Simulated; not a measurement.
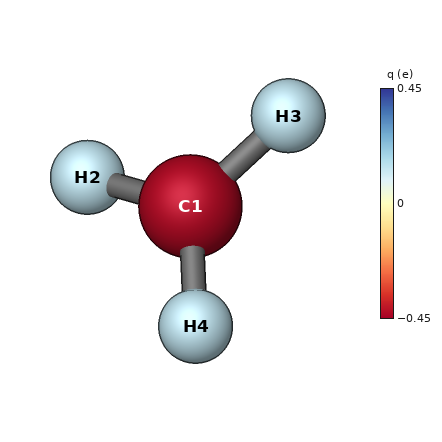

Atoms are coloured by their Mulliken charges. State: neutral, doublet. The geometry was computed by an optimisation with PBE0-D4/def2-TZVP. Method: UKS PBE0-D4/def2-TZVP.

List the Mulliken charges.

| atom | value (e) |
| --- | --- |
| C1 | −0.42 |
| H2 | 0.14 |
| H3 | 0.14 |
| H4 | 0.14 |

Mulliken values depend strongly on the basis set and can even reverse the polarity of a bond.

The PBE0-D4/def2-TZVP vibrational analysis behind this (4 atoms in its input) took 3.4 s (wall time) on 2 threads (processor not recorded). The program was a development build.
